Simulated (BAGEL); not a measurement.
# CH7FSi2 (SMILES F[SiH2]C[SiH3]): HF/STO-3G (density fitting with cc-pvqz-jkfit)

Aim: the energy change on altering one bond length of CH7FSi2 at HF/STO-3G (density fitting with cc-pvqz-jkfit), from 2 runs. 

The calculation is run with BAGEL 1.2.2.

## (1) The system as given

The species is CH7FSi2 (11 atoms), meant as a singlet with charge 0. As SMILES, `F[SiH2]C[SiH3]`. The shape is that of a PBE0-D4/def2-TZVP optimisation. This is one conformer, not always the lowest.

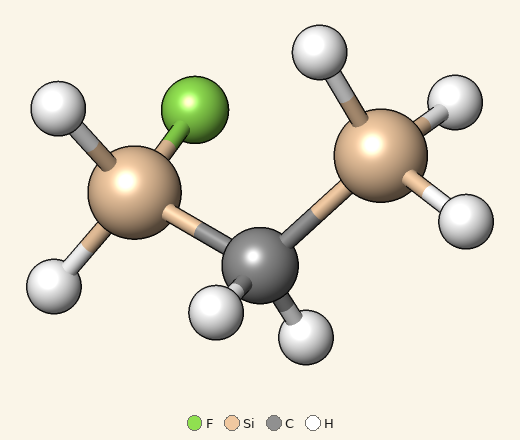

Viewed from a chosen angle; fluorine green, silicon light orange, carbon grey, hydrogen white.

## (2) The energy at HF/STO-3G (density fitting with cc-pvqz-jkfit)

input.json reads:

```json
{ "bagel" : [

{
  "title" : "molecule",
  "basis" : "sto-3g",
  "df_basis" : "cc-pvqz-jkfit",
  "angstrom" : true,
  "geometry" : [
    { "atom" : "F", "xyz" : [      -1.629100,       1.667400,       0.202000 ] },
    { "atom" : "Si", "xyz" : [      -0.069200,       1.498400,       0.534400 ] },
    { "atom" : "C", "xyz" : [       0.349200,      -0.305900,       0.605500 ] },
    { "atom" : "Si", "xyz" : [      -0.157200,      -1.306900,      -0.899700 ] },
    { "atom" : "H", "xyz" : [       0.694000,       2.172900,      -0.545000 ] },
    { "atom" : "H", "xyz" : [       0.175700,       2.177500,       1.831400 ] },
    { "atom" : "H", "xyz" : [       1.437100,      -0.385200,       0.722600 ] },
    { "atom" : "H", "xyz" : [      -0.101300,      -0.751100,       1.498900 ] },
    { "atom" : "H", "xyz" : [      -1.636400,      -1.388400,      -0.995700 ] },
    { "atom" : "H", "xyz" : [       0.369900,      -0.665700,      -2.134100 ] },
    { "atom" : "H", "xyz" : [       0.392600,      -2.686000,      -0.812200 ] }
  ]
},

{
  "title" : "hf"
},

{
  "title" : "print",
  "file" : "orbitals.molden",
  "orbitals" : true
}

]}
```

On the command line:

```sh
$ BAGEL_NUM_THREADS=1 BAGEL input.json > input.out
```

Standard output:

```text
* using 1 threads per process

  ===============================================================
  ===============================================================

  *** Geometry ***

  { "atom" : "F", "xyz" : [     -3.078553,      3.150929,      0.381725 ] },
  { "atom" : "Si", "xyz" : [     -0.130769,      2.831566,      1.009870 ] },
  { "atom" : "C", "xyz" : [      0.659892,     -0.578067,      1.144229 ] },
  { "atom" : "Si", "xyz" : [     -0.297065,     -2.469683,     -1.700187 ] },
  { "atom" : "H", "xyz" : [      1.311470,      4.106186,     -1.029901 ] },
  { "atom" : "H", "xyz" : [      0.332025,      4.114879,      3.460844 ] },
  { "atom" : "H", "xyz" : [      2.715725,     -0.727923,      1.365516 ] },
  { "atom" : "H", "xyz" : [     -0.191429,     -1.419373,      2.832510 ] },
  { "atom" : "H", "xyz" : [     -3.092348,     -2.623696,     -1.881600 ] },
  { "atom" : "H", "xyz" : [      0.699010,     -1.257991,     -4.032865 ] },
  { "atom" : "H", "xyz" : [      0.741906,     -5.075804,     -1.534836 ] },

  Number of auxiliary basis functions:      865

  Since a DF basis is specified, we compute 2- and 3-index integrals:
    o Being stored without compression. Storage requirement is 0.008 GB

  Number of basis functions:       35
  Number of electrons      :       50

    * METHOD: MOLECULE                             0.54

  *** RHF ***

  === Nuclear Repulsion ===
   223.3244812765

      * DIIS with orbital gradients will be used.

  === RHF iteration (sto-3g) ===
      0       -710.70020077          0.01010618           0.05
      1       -710.75836254          0.00196437           0.04
      2       -710.76081031          0.00059815           0.04
      3       -710.76109863          0.00013302           0.04
      4       -710.76111085          0.00003610           0.04
      5       -710.76111190          0.00000312           0.04
      6       -710.76111191          0.00000044           0.04
      7       -710.76111191          0.00000011           0.04
      8       -710.76111191          0.00000002           0.04
      9       -710.76111191          0.00000000           0.04
    * SCF iteration converged.

    * Permanent dipole moment:
           (   -0.446654,     0.136379,    -0.165517) a.u.

    * METHOD: HF                                   0.52

    * METHOD: PRINT                                0.00

  ===============================================================
```

Wall time 1.2 s (1 thread of Intel Xeon 6975P-C (Granite Rapids), shared host); peak memory 0.098 GiB.

## (3) The distorted shape at the same level

calc.json reads:

```json
{ "bagel" : [

{
  "title" : "molecule",
  "basis" : "sto-3g",
  "df_basis" : "cc-pvqz-jkfit",
  "angstrom" : true,
  "geometry" : [
    { "atom" : "F", "xyz" : [      -2.131182,       3.832571,       0.116680 ] },
    { "atom" : "Si", "xyz" : [      -0.571282,       3.663571,       0.449080 ] },
    { "atom" : "C", "xyz" : [       0.349200,      -0.305900,       0.605500 ] },
    { "atom" : "Si", "xyz" : [      -0.157200,      -1.306900,      -0.899700 ] },
    { "atom" : "H", "xyz" : [       0.191918,       4.338071,      -0.630320 ] },
    { "atom" : "H", "xyz" : [      -0.326382,       4.342671,       1.746080 ] },
    { "atom" : "H", "xyz" : [       1.437100,      -0.385200,       0.722600 ] },
    { "atom" : "H", "xyz" : [      -0.101300,      -0.751100,       1.498900 ] },
    { "atom" : "H", "xyz" : [      -1.636400,      -1.388400,      -0.995700 ] },
    { "atom" : "H", "xyz" : [       0.369900,      -0.665700,      -2.134100 ] },
    { "atom" : "H", "xyz" : [       0.392600,      -2.686000,      -0.812200 ] }
  ]
},

{ "title" : "hf", "charge" : 0 },

{ "title" : "print", "file" : "orbitals.molden", "orbitals" : true }

]}
```

On the command line:

```sh
$ BAGEL_NUM_THREADS=1 BAGEL calc.json > calc.out
```

Standard output:

```text
* using 1 threads per process

  ===============================================================
  ===============================================================

  *** Geometry ***

  { "atom" : "F", "xyz" : [     -4.027350,      7.242510,      0.220493 ] },
  { "atom" : "Si", "xyz" : [     -1.079567,      6.923146,      0.848638 ] },
  { "atom" : "C", "xyz" : [      0.659892,     -0.578067,      1.144229 ] },
  { "atom" : "Si", "xyz" : [     -0.297065,     -2.469683,     -1.700187 ] },
  { "atom" : "H", "xyz" : [      0.362672,      8.197766,     -1.191132 ] },
  { "atom" : "H", "xyz" : [     -0.616773,      8.206459,      3.299613 ] },
  { "atom" : "H", "xyz" : [      2.715725,     -0.727923,      1.365516 ] },
  { "atom" : "H", "xyz" : [     -0.191429,     -1.419373,      2.832510 ] },
  { "atom" : "H", "xyz" : [     -3.092348,     -2.623696,     -1.881600 ] },
  { "atom" : "H", "xyz" : [      0.699010,     -1.257991,     -4.032865 ] },
  { "atom" : "H", "xyz" : [      0.741906,     -5.075804,     -1.534836 ] },

  Number of auxiliary basis functions:      865

  Since a DF basis is specified, we compute 2- and 3-index integrals:
    o Being stored without compression. Storage requirement is 0.008 GB

  Number of basis functions:       35
  Number of electrons      :       50

    * METHOD: MOLECULE                             0.53

  *** RHF ***

  === Nuclear Repulsion ===
   176.3395190879

      * DIIS with orbital gradients will be used.

  === RHF iteration (sto-3g) ===
      0       -710.17672404          0.01680886           0.05
      1       -709.96809297          0.02462016           0.04
      2       -710.37712839          0.00700146           0.04
      3       -710.41068473          0.00169687           0.04
      4       -710.41077697          0.00176615           0.04
      5       -710.41181202          0.00077118           0.04
      6       -710.41205714          0.00004300           0.06
      7       -710.41205803          0.00002190           0.06
      8       -710.41205825          0.00000226           0.04
      9       -710.41205825          0.00000076           0.04
     10       -710.41205825          0.00000017           0.04
     11       -710.41205825          0.00000004           0.04
     12       -710.41205825          0.00000001           0.04
     13       -710.41205825          0.00000001           0.04
    * SCF iteration converged.

    * Permanent dipole moment:
           (   -0.254857,    -0.548229,    -0.185854) a.u.

    * METHOD: HF                                   0.71

    * METHOD: PRINT                                0.00

  ===============================================================
```

It took 1.4 s on 1 thread of Intel Xeon 6975P-C (Granite Rapids), shared host; peak memory 0.098 GiB.

## (4) Results

Level: HF/STO-3G (density fitting with cc-pvqz-jkfit).

| quantity | value |
| --- | --- |
| first shape: total energy | -710.76111 Eh |
| first shape: dipole moment | 1.26 D |
| first shape: HOMO energy | -9.52 eV |
| first shape: LUMO energy | 12.66 eV |
| first shape: HOMO–LUMO gap | 22.18 eV |
| distorted shape: total energy | -710.41206 Eh |
| distorted shape: dipole moment | 1.61 D |
| distorted shape: HOMO energy | -3.11 eV |
| distorted shape: LUMO energy | 1.41 eV |
| distorted shape: HOMO–LUMO gap | 4.52 eV |
| energy change with the Si2–C3 bond stretched from 1.854 to 4.078 Å | 9.498 eV |

In words: One bond (distorted shape) is far stretched, which a spin-restricted single reference describes badly; a broken-symmetry solution may lie lower. With the Si2–C3 bond stretched from 1.854 to 4.078 Å the energy rises by 9.50 eV (219 kcal/mol). The first shape isn't relaxed at this level, so the change isn't measured from a minimum. A restricted reference can't describe the breaking bond well at this length. The minimal basis adds a large error of its own.
